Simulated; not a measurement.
## Electronic structure of C3H7N (SMILES C=NCC) in real space

Input

```
crystal:
  periodic: [false, false, false]
  atoms:
    - {symbol: C, position_ang: [-0.738738, 1.738909, 0.351460]}
    - {symbol: N, position_ang: [-0.686025, 0.743279, -0.414005]}
    - {symbol: C, position_ang: [-0.311728, -0.530357, 0.153811]}
    - {symbol: C, position_ang: [0.923207, -1.078277, -0.537561]}
    - {symbol: H, position_ang: [-1.012739, 2.713004, -0.053031]}
    - {symbol: H, position_ang: [-0.520996, 1.682555, 1.428105]}
    - {symbol: H, position_ang: [-0.146505, -0.462281, 1.241307]}
    - {symbol: H, position_ang: [-1.149323, -1.216965, -0.009915]}
    - {symbol: H, position_ang: [1.783125, -0.426088, -0.369305]}
    - {symbol: H, position_ang: [0.758141, -1.148756, -1.614116]}
    - {symbol: H, position_ang: [1.166979, -2.072125, -0.156150]}
basis:
  gaussian: {orbitals: def2-TZVPP}
hamiltonian: {xc: pbe0, dispersion: d4}
output: {orbitals: {seedname: orbitals}}
```

Command:

```sh
dft run in.yaml --threads 2 --pin off --events-out ev --progress --plain --max-ram 4352MiB
```

Geometry: PBE0-D4/def2-TZVP.

These are results of RKS PBE0-D4/def2-TZVPP, not measurements.

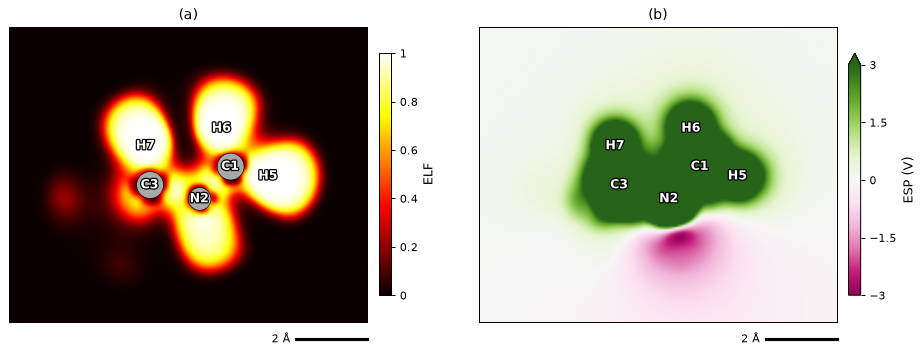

Figure 1. (a) ELF; (b) molecular electrostatic potential on the plane of atoms C1, N2 and C3. Grey discs cover the atomic cores in the ELF map.

Q: What do the fields say about this system?

A: The section cuts through C, N and H sites. C–N (1.26 Å): the ELF peaks at about 0.90 between the atoms (a short, multiple covalent bond). C–H (1.09 Å): the ELF climbs to about 1 towards the hydrogen, as it does in any bond to H: a covalent bond by its length. C–N (1.44 Å): the ELF peaks at about 0.95 between the atoms; a covalent bond. The ELF also peaks beside N2, away from the bonds: lone-pair regions. In this plane, outside the dense part of the molecule, the potential is most negative (−2.8 V) near N2.

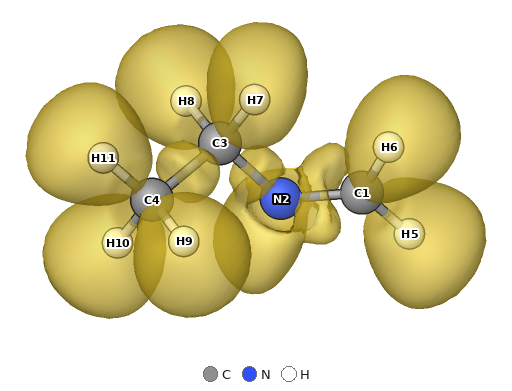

Figure 2. Isosurface of the electron localisation function at 0.75 (yellow), seen at a tilt. Core shells and regions of very low density are left out.

Q: What do the ELF domains correspond to?

A: At this value the surface marks out one region between bonded C–C atoms (shared pairs), seven regions around hydrogen nuclei and one region on N in which the atom's valence shell and bonds are merged.


 C–C (1.52 Å): the ELF peaks at about 0.95 between the atoms (localised, covalent bonding).

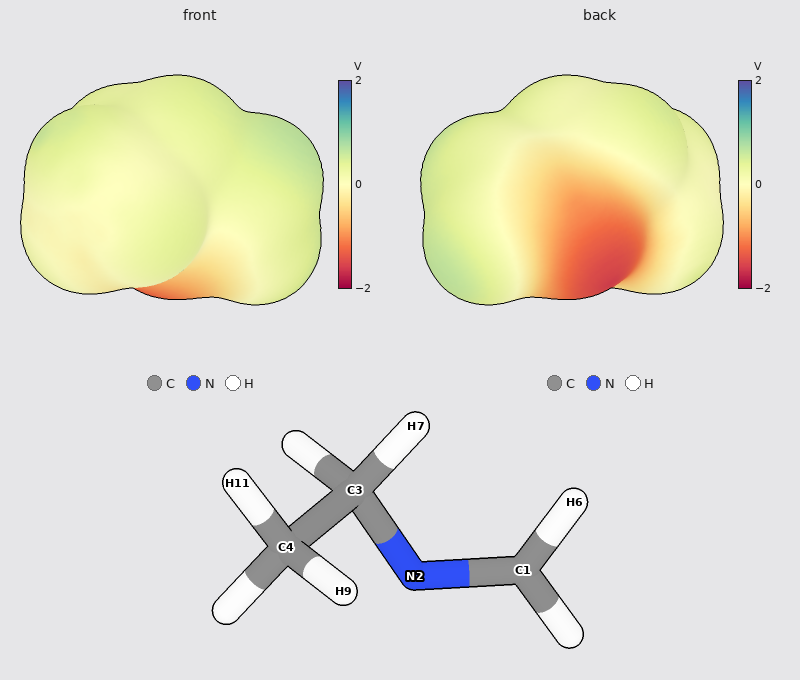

Figure 3. The electrostatic potential painted on the density surface at 0.001 e/bohr³, seen from the front and from behind; the colour scale runs from red (negative) to blue (positive). The bare structure is drawn below in the same view.

Q: Where is the surface potential most negative and most positive?

A: The most negative region (about −1.5 V, or −35 kcal/mol for a unit charge) lies over N2, the most positive (about +0.6 V, or +14 kcal/mol for a unit charge) over H5 and H6. N2 is a likely acceptor of a hydrogen bond.

Run time: the PBE0-D4/def2-TZVPP single point behind this (11 atoms in its input) took 3.4 s on 2 threads of Arm Neoverse V1. The host was shared, and the program was a development build.
